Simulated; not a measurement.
# Geometry relaxation of ZrPNH5ClF2 (part 1 of 2)

- system: ZrPNH5ClF2
- method: RHF/def2-SVP

The input holds or restrains some coordinates. It belongs to a series of runs on one base structure; here: pulled along the bonds that form and break, towards end B. Figures and captions count atoms from 1; the log counts them from 0 in places.

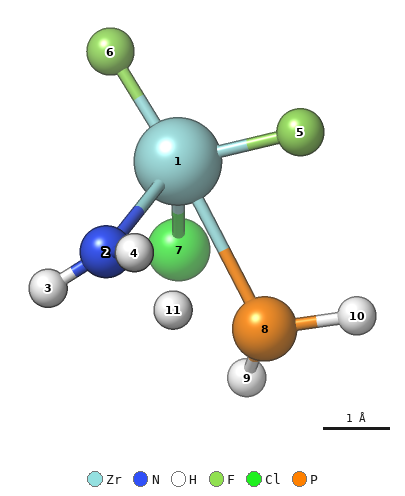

**Figure 1.** The input geometry (ball-and-stick view, seen at a tilt; atoms are numbered from 1 in the order of the input). Sticks mark near contacts. Bond lengths as drawn: Cl–Zr 2.52 Å, F–Zr 1.98 Å, H–N 1.06 Å, H–P 1.42 Å, N–Zr 2.56 Å and P–Zr 2.87 Å.

## Results in brief

```json
{"quantity": "outcome", "value": "converged under the restraints of the input"}
{"quantity": "total energy", "value": "−30009.1531 eV"}
{"quantity": "mean-field energy", "value": "−30009.1531 eV"}
{"quantity": "largest force (length of the vector) at the end, held atoms and coordinates included", "value": "1.131 eV/Å"}
{"quantity": "hardware", "value": "2 threads of Intel Xeon @ 2.90GHz (Ice Lake), 32 GiB of memory available, shared host"}
{"quantity": "wall time", "value": "70 s (CPU time 2.2 min)"}
{"quantity": "peak memory", "value": "0.34 GiB"}
```

## The input
```yaml
crystal:
  periodic: [false, false, false]
  atoms:
    - { symbol: Zr, position_ang: [0.0, 0.0, 0.0] }
    - { symbol: "N", position_ang: [0.0, 0.0, 2.56] }
    - { symbol: H, position_ang: [-0.877, -0.2713, 3.09] }
    - { symbol: H, position_ang: [0.877, 0.2713, 3.09] }
    - { symbol: F, position_ang: [1.8671, 0.0, -0.6593] }
    - { symbol: F, position_ang: [-0.9326, 1.6157, -0.6593] }
    - { symbol: Cl, position_ang: [-1.1869, -2.0563, -0.8392] }
    - { symbol: P, position_ang: [1.0679, -2.5055, 0.905] }
    - { symbol: H, position_ang: [0.1754, -3.5541, 0.5582] }
    - { symbol: H, position_ang: [2.3273, -2.7339, 0.2899] }
    - { symbol: H, position_ang: [0.5503, -1.2911, 2.2336] }
basis:
  gaussian: { orbitals: def2-SVP }
hamiltonian:
  xc: hf
relax:
  f_tol: 0.15
  max_steps: 25
  restrain:
    - { distance: [0, 7], at: 2.57, k: 30.0 }
    - { distance: [10, 1], at: 1.06, k: 30.0 }
    - { distance: [0, 1], at: 3.41, k: 30.0 }
    - { distance: [10, 7], at: 2.62, k: 30.0 }
```

Launch command:
```bash
dft run input.yaml --threads 2 --pin off --max-ram 3072MiB --backend cpu --events-out ev --progress --plain --runs-dir out
```

## What the program printed
```
The last accepted step is kept in [file] (removed where the run ends without a failure and the disk answers)
Engine: dft, x86_64-unknown-linux-gnu
Functional definition: HF
  exchange = exact_x
  correlation = 0
1412 factors; integrals over basis functions are off by at most 2.7e-4 eV
mean field evaluation 1: about -29998.0133 eV, gradient 5.4e1 eV
mean field evaluation 2: about -29998.1492 eV, gradient 5.4e1 eV
mean field evaluation 4: about -30004.9520 eV, gradient 3.6e0 eV
mean field evaluation 8: about -30005.0485 eV, gradient 6.9e-1 eV
mean field evaluation 16: about -30005.0518 eV, gradient 7.6e-6 eV
mean field -30005.05177876 eV, -1102.6653147149 hartree, gradient 7.6e-6 eV, S^2 0.000000; 0 other end points of the search recorded, 0 dependent functions left out
the calculation of the forces begins
reference -30005.05177876 eV, -1102.6653147149 hartree; 37, 37 occupied and 97, 97 virtual orbitals, 1412 factors
relax step   1: F+E_penalty+E_count = -30005.05177876 eV  Δ(F+E_penalty+E_count) = +0.000e0 eV  max|allowed force component| = 3.178e0 eV/Å  E_restraint = 22.73609878 eV  max|allowed force component, restraints' pulls added| = 2.645e1 eV/Å  Δτ_max = 0.0000 Å  (47 SCF iters, accepted)
  distance Zr 0 - P 7 = 2.8700 Å
  distance H 10 - N 1 = 1.4409 Å
  distance Zr 0 - N 1 = 2.5600 Å
  distance H 10 - P 7 = 1.8729 Å
these checks for a lower state are left out or cut short: starts, cluster_reference, orbital_swaps, neighbouring_geometries, increment
1412 factors; integrals over basis functions are off by at most 4.7e-4 eV
mean field -30005.66047413 eV, -1102.6876838570 hartree, gradient 2.5e-5 eV, S^2 0.000000; 0 other end points of the search recorded, 0 dependent functions left out
[... from here on the field's lines of each further geometry are left out, up to the last ...]
relax step   2: F+E_penalty+E_count = -30005.66047413 eV  Δ(F+E_penalty+E_count) = -6.087e-1 eV  max|allowed force component| = 4.756e0 eV/Å  E_restraint = 9.57888317 eV  max|allowed force component, restraints' pulls added| = 1.684e1 eV/Å  Δτ_max = 0.1949 Å  (44 SCF iters, accepted)
relax step   3: F+E_penalty+E_count = -30006.17727687 eV  Δ(F+E_penalty+E_count) = -5.168e-1 eV  max|allowed force component| = 4.004e0 eV/Å  E_restraint = 3.06398934 eV  max|allowed force component, restraints' pulls added| = 7.425e0 eV/Å  Δτ_max = 0.1912 Å  (43 SCF iters, accepted)
relax step   4: F+E_penalty+E_count = -30006.75739644 eV  Δ(F+E_penalty+E_count) = -5.801e-1 eV  max|allowed force component| = 3.304e0 eV/Å  E_restraint = 0.34760700 eV  max|allowed force component, restraints' pulls added| = 1.809e0 eV/Å  Δτ_max = 0.1925 Å  (44 SCF iters, accepted)
relax step   5: F+E_penalty+E_count = -30007.12891307 eV  Δ(F+E_penalty+E_count) = -3.715e-1 eV  max|allowed force component| = 5.713e0 eV/Å  E_restraint = 0.05072598 eV  max|allowed force component, restraints' pulls added| = 5.995e0 eV/Å  Δτ_max = 0.1948 Å  (43 SCF iters, accepted)
relax step   6: F+E_penalty+E_count = -30007.83357497 eV  Δ(F+E_penalty+E_count) = -7.047e-1 eV  max|allowed force component| = 2.446e0 eV/Å  E_restraint = 0.01072351 eV  max|allowed force component, restraints' pulls added| = 2.176e0 eV/Å  Δτ_max = 0.1979 Å  (41 SCF iters, accepted)
relax step   7: F+E_penalty+E_count = -30008.23537204 eV  Δ(F+E_penalty+E_count) = -4.018e-1 eV  max|allowed force component| = 1.804e0 eV/Å  E_restraint = 0.01234718 eV  max|allowed force component, restraints' pulls added| = 1.422e0 eV/Å  Δτ_max = 0.2000 Å  (41 SCF iters, accepted)
relax step   8: F+E_penalty+E_count = -30008.56479565 eV  Δ(F+E_penalty+E_count) = -3.294e-1 eV  max|allowed force component| = 1.275e0 eV/Å  E_restraint = 0.04433846 eV  max|allowed force component, restraints' pulls added| = 8.873e-1 eV/Å  Δτ_max = 0.1969 Å  (41 SCF iters, accepted)
relax step   9: F+E_penalty+E_count = -30008.73024158 eV  Δ(F+E_penalty+E_count) = -1.654e-1 eV  max|allowed force component| = 1.127e0 eV/Å  E_restraint = 0.03624463 eV  max|allowed force component, restraints' pulls added| = 4.047e-1 eV/Å  Δτ_max = 0.1997 Å  (39 SCF iters, accepted)
relax step  10: F+E_penalty+E_count = -30008.76789768 eV  Δ(F+E_penalty+E_count) = -3.766e-2 eV  max|allowed force component| = 9.825e-1 eV/Å  E_restraint = 0.03088220 eV  max|allowed force component, restraints' pulls added| = 2.433e-1 eV/Å  Δτ_max = 0.1563 Å  (40 SCF iters, accepted)
relax step  11: F+E_penalty+E_count = -30008.77728444 eV  Δ(F+E_penalty+E_count) = -9.387e-3 eV  max|allowed force component| = 9.176e-1 eV/Å  E_restraint = 0.03232659 eV  max|allowed force component, restraints' pulls added| = 1.262e-1 eV/Å  Δτ_max = 0.0709 Å  (41 SCF iters, accepted)
relax step  12: F+E_penalty+E_count = -30008.79233325 eV  Δ(F+E_penalty+E_count) = -1.505e-2 eV  max|allowed force component| = 1.110e0 eV/Å  E_restraint = 0.02576802 eV  max|allowed force component, restraints' pulls added| = 3.024e-1 eV/Å  Δτ_max = 0.1920 Å  (39 SCF iters, accepted)
relax step  13: F+E_penalty+E_count = -30008.80293897 eV  Δ(F+E_penalty+E_count) = -1.061e-2 eV  max|allowed force component| = 1.258e0 eV/Å  E_restraint = 0.01984607 eV  max|allowed force component, restraints' pulls added| = 6.891e-1 eV/Å  Δτ_max = 0.1972 Å  (39 SCF iters, accepted)
relax step  14: F+E_penalty+E_count = -30008.90026776 eV  Δ(F+E_penalty+E_count) = -9.733e-2 eV  max|allowed force component| = 9.664e-1 eV/Å  E_restraint = 0.02243511 eV  max|allowed force component, restraints' pulls added| = 3.092e-1 eV/Å  Δτ_max = 0.2000 Å  (40 SCF iters, accepted)
relax step  15: F+E_penalty+E_count = -30008.96358481 eV  Δ(F+E_penalty+E_count) = -6.332e-2 eV  max|allowed force component| = 7.998e-1 eV/Å  E_restraint = 0.02854769 eV  max|allowed force component, restraints' pulls added| = 2.963e-1 eV/Å  Δτ_max = 0.1951 Å  (39 SCF iters, accepted)
relax step  16: F+E_penalty+E_count = -30009.02114981 eV  Δ(F+E_penalty+E_count) = -5.757e-2 eV  max|allowed force component| = 8.592e-1 eV/Å  E_restraint = 0.02573069 eV  max|allowed force component, restraints' pulls added| = 2.059e-1 eV/Å  Δτ_max = 0.1999 Å  (38 SCF iters, accepted)
relax step  17: F+E_penalty+E_count = -30009.05651072 eV  Δ(F+E_penalty+E_count) = -3.536e-2 eV  max|allowed force component| = 9.548e-1 eV/Å  E_restraint = 0.02158303 eV  max|allowed force component, restraints' pulls added| = 2.516e-1 eV/Å  Δτ_max = 0.1950 Å  (40 SCF iters, accepted)
relax step  18: F+E_penalty+E_count = -30009.07684404 eV  Δ(F+E_penalty+E_count) = -2.033e-2 eV  max|allowed force component| = 1.157e0 eV/Å  E_restraint = 0.02019487 eV  max|allowed force component, restraints' pulls added| = 6.344e-1 eV/Å  Δτ_max = 0.1979 Å  (40 SCF iters, accepted)
relax step  19: F+E_penalty+E_count = -30009.10236729 eV  Δ(F+E_penalty+E_count) = -2.552e-2 eV  max|allowed force component| = 1.055e0 eV/Å  E_restraint = 0.02570014 eV  max|allowed force component, restraints' pulls added| = 5.230e-1 eV/Å  Δτ_max = 0.1733 Å  (40 SCF iters, accepted)
relax step  20: F+E_penalty+E_count = -30009.13022991 eV  Δ(F+E_penalty+E_count) = -2.786e-2 eV  max|allowed force component| = 1.007e0 eV/Å  E_restraint = 0.02678017 eV  max|allowed force component, restraints' pulls added| = 2.993e-1 eV/Å  Δτ_max = 0.1208 Å  (41 SCF iters, accepted)
relax step  21: F+E_penalty+E_count = -30009.14275873 eV  Δ(F+E_penalty+E_count) = -1.253e-2 eV  max|allowed force component| = 9.230e-1 eV/Å  E_restraint = 0.03135529 eV  max|allowed force component, restraints' pulls added| = 1.873e-1 eV/Å  Δτ_max = 0.1958 Å  (40 SCF iters, accepted)
relax step  22: F+E_penalty+E_count = -30009.11339903 eV  Δ(F+E_penalty+E_count) = +2.936e-2 eV  max|allowed force component| = 9.725e-1 eV/Å  E_restraint = 0.02809894 eV  max|allowed force component, restraints' pulls added| = 8.046e-1 eV/Å  Δτ_max = 0.1945 Å  (40 SCF iters, rejected (line search))
the calculation of the forces begins
reference -30009.15314728 eV, -1102.8160372280 hartree; 37, 37 occupied and 97, 97 virtual orbitals, 1412 factors
relax step  23: F+E_penalty+E_count = -30009.15314728 eV  Δ(F+E_penalty+E_count) = -1.039e-2 eV  max|allowed force component| = 9.499e-1 eV/Å  E_restraint = 0.03030790 eV  max|allowed force component, restraints' pulls added| = 4.266e-2 eV/Å  Δτ_max = 0.0644 Å  (39 SCF iters, accepted)
  distance Zr 0 - P 7 = 2.5918 Å
  distance H 10 - N 1 = 1.0286 Å
  distance Zr 0 - N 1 = 3.3889 Å
  distance H 10 - P 7 = 2.6308 Å
1412 factors; integrals over basis functions are off by at most 5.7e-4 eV
mean field evaluation 224: about -30002.9058 eV, gradient 5.2e1 eV
```

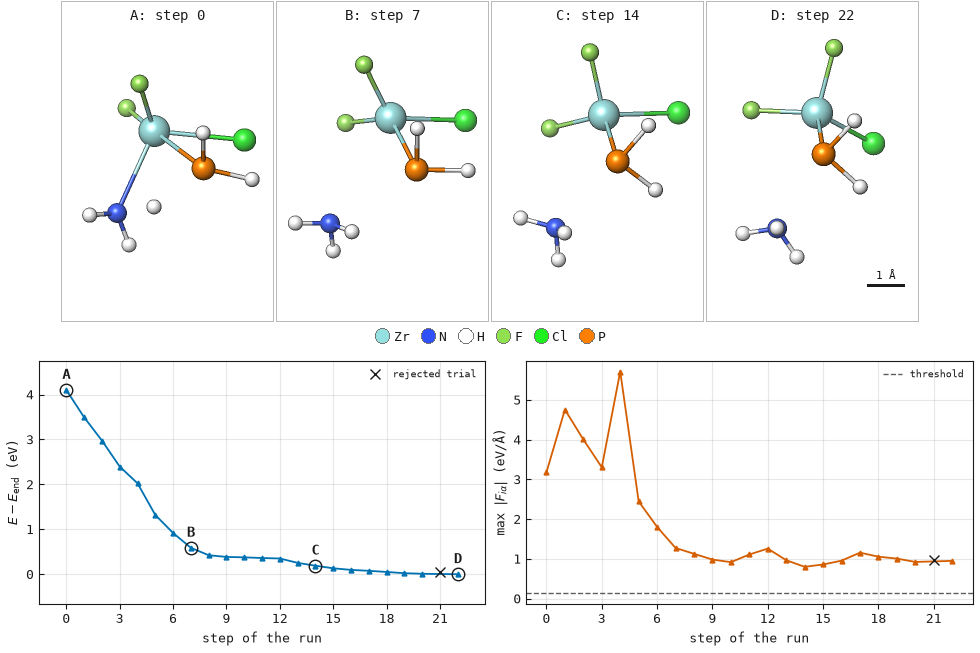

**Figure 2.** Frames of the restrained relaxation (ball-and-stick view, seen at a tilt) above the curves, on which the letters mark them (the first geometry is step 0 here and step 1 in the log).

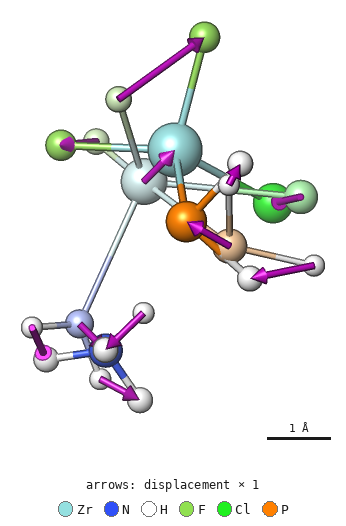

**Figure 3.** Start (faint) and end (solid) with the displacements as pink arrows, at true length (ball-and-stick view, seen at a tilt). The two geometries are laid on each other by the best rigid fit. The energy falls by 4.101 eV in 22 geometry steps. The largest force component goes from 3.2 to 0.95 eV/Å. The line search rejected the trial step at point 21 (counted from 0) and went back. The atom that moves furthest after the best rigid fit is F5 (1.83 Å). Largest moves by element: F 1.83 Å, H 1.19 Å, Cl 1.10 Å, P 0.87 Å, Zr 0.79 Å, N 0.60 Å. Among the contacts that change: Zr1–N2 2.560 → 3.389 Å, N2–H11 1.441 → 1.029 Å, Zr1–P8 2.870 → 2.592 Å, Zr1–Cl7 2.518 → 2.383 Å. New bonds form: N2–H11 (1.44 → 1.03 Å). Bonds break: Zr1–N2 (2.56 → 3.39 Å). Among the angles that change: F6–Zr1–P8 173.4° → 110.1°, Cl7–Zr1–P8 64.4° → 113.2°, F5–Zr1–P8 75.8° → 103.3°. (Atoms are counted from 1 in the order of the input.)

```
mean field -30009.15314728 eV, -1102.8160372280 hartree, gradient 1.0e-5 eV, S^2 0.000000; 1 other end points of the search recorded, 0 dependent functions left out
the calculation of the forces begins
reference -30009.15314728 eV, -1102.8160372280 hartree; 37, 37 occupied and 97, 97 virtual orbitals, 1412 factors
Total energy: -30009.15314728 eV, -1102.8160372280 hartree
Atom 0 at     0.408751    -0.445863    -0.555353 Å, force    -0.464969     0.407092     0.237906 eV/Å
Atom 1 at    -0.378180    -0.450239     2.740910 Å, force     0.919833    -0.463725    -0.325221 eV/Å
Atom 2 at    -1.172327    -0.944337     3.109677 Å, force    -0.009550    -0.007461     0.001314 eV/Å
Atom 3 at    -0.345334     0.455387     3.177851 Å, force     0.018390    -0.014734    -0.013886 eV/Å
Atom 4 at     1.317481    -0.572302    -2.208011 Å, force     0.009159    -0.007760    -0.015057 eV/Å
Atom 5 at     0.661580     1.352287     0.001465 Å, force     0.002467    -0.001448    -0.001711 eV/Å
Atom 6 at    -1.841141    -1.143062    -0.914647 Å, force    -0.018840    -0.002887    -0.006219 eV/Å
Atom 7 at     1.743085    -2.050432     0.981573 Å, force     0.492920    -0.518390     0.124731 eV/Å
Atom 8 at     0.643033    -2.907285     1.226731 Å, force     0.000797    -0.005478     0.003014 eV/Å
Atom 9 at     2.360076    -2.856459    -0.002976 Å, force    -0.000285     0.000113    -0.001002 eV/Å
Atom 10 at     0.471474    -0.962894     3.011679 Å, force    -0.949922     0.614676    -0.003868 eV/Å
Dipole moment:    -0.128799    -0.103470     0.647306 e Å
```

## Trajectory as extended XYZ (Å, eV, eV/Å), 23 frames, from step=1 to step=23
```
11
Properties=species:S:1:pos:R:3:forces:R:3 step=1 energy=-30005.05178
Zr    0.0000    0.0000    0.0000    1.7401  -2.5762   0.3722
N     0.0000    0.0000    2.5600    1.4113  -3.1778  -1.8557
H    -0.8770   -0.2713    3.0900    2.2290   1.0853  -0.4229
H     0.8770    0.2713    3.0900   -2.5265  -0.0938  -0.3812
F     1.8671    0.0000   -0.6593   -2.1626   1.0330   0.4876
F    -0.9326    1.6157   -0.6593    0.6567  -1.1936   0.5953
Cl   -1.1869   -2.0563   -0.8392   -1.5016   2.4005  -0.9523
P     1.0679   -2.5055    0.9050    0.3975   0.8088   1.1867
H     0.1754   -3.5541    0.5582    0.9982   0.2283   0.2518
H     2.3273   -2.7339    0.2899   -0.4278  -0.1937   0.3893
H     0.5503   -1.2911    2.2336   -0.8144   1.6793   0.3293
11
Properties=species:S:1:pos:R:3:forces:R:3 step=2 energy=-30005.66047
Zr    0.0312   -0.0896   -0.1538    0.5370  -1.7131   1.1128
N     0.0233   -0.0591    2.6791    1.9897  -4.7021  -4.7557
H    -0.8716   -0.2662    3.1089    0.9472   0.7438   0.9468
H     0.8712    0.2765    3.1108   -1.1314   0.6571   1.1395
F     1.8618    0.0109   -0.6626   -0.5768   0.9838  -0.3263
F    -0.9228    1.5978   -0.6532    0.7537  -1.3510   0.5678
Cl   -1.2073   -2.0345   -0.8537   -1.9508   1.6444  -1.3693
P     1.0759   -2.5127    0.7982    0.1717   1.2732   2.0618
H     0.1820   -3.5591    0.5568    0.7780  -0.3123  -0.3256
H     2.3360   -2.7399    0.2858    0.3458  -0.5918  -0.3922
H     0.4888   -1.1495    2.3526   -1.8642   3.3679   1.3406
11
Properties=species:S:1:pos:R:3:forces:R:3 step=3 energy=-30006.17728
Zr    0.0595   -0.1787   -0.2863   -0.3998  -0.3592   1.5752
N     0.0484   -0.1196    2.7656    0.6124  -1.5970  -4.0037
H    -0.8696   -0.2577    3.1367    0.3984   0.7779   1.2680
H     0.8680    0.2953    3.1432   -0.6357   1.0880   1.4830
F     1.8698    0.0270   -0.6774    0.7020   0.9553  -0.7525
F    -0.9081    1.5713   -0.6438    0.9293  -1.6868   0.5341
Cl   -1.2472   -2.0180   -0.8832   -2.3773   0.6669  -1.5934
P     1.0817   -2.5003    0.7135   -0.1779   1.2867   1.9958
H     0.1963   -3.5656    0.5456    0.7279  -0.3896  -0.4164
H     2.3461   -2.7533    0.2723    0.7613  -0.7096  -0.5191
H     0.4238   -1.0256    2.4828   -0.5405  -0.0327   0.4290
11
Properties=species:S:1:pos:R:3:forces:R:3 step=4 energy=-30006.75740
Zr    0.0958   -0.2891   -0.4217   -0.4253   0.6725   1.2990
N     0.0378   -0.1054    2.8593    1.7008  -1.5674  -3.3040
H    -0.8769   -0.1993    3.2198   -0.2163   0.7892   1.3580
H     0.8440    0.3718    3.2290   -1.1867   0.5613   0.9535
F     1.9096    0.0801   -0.7344    0.4500   0.5995  -0.6668
F    -0.8583    1.4774   -0.6208    0.8009  -1.5500   0.3617
Cl   -1.4031   -1.9934   -0.9934   -1.5633   0.2971  -1.0830
P     1.0986   -2.4656    0.6339   -0.3110   0.4131   1.2346
H     0.2494   -3.5764    0.5172    0.6054  -0.1460  -0.2565
H     2.3743   -2.7921    0.2485    0.5760  -0.4632  -0.2615
H     0.3971   -1.0332    2.6317   -0.4304   0.3938   0.3650
```
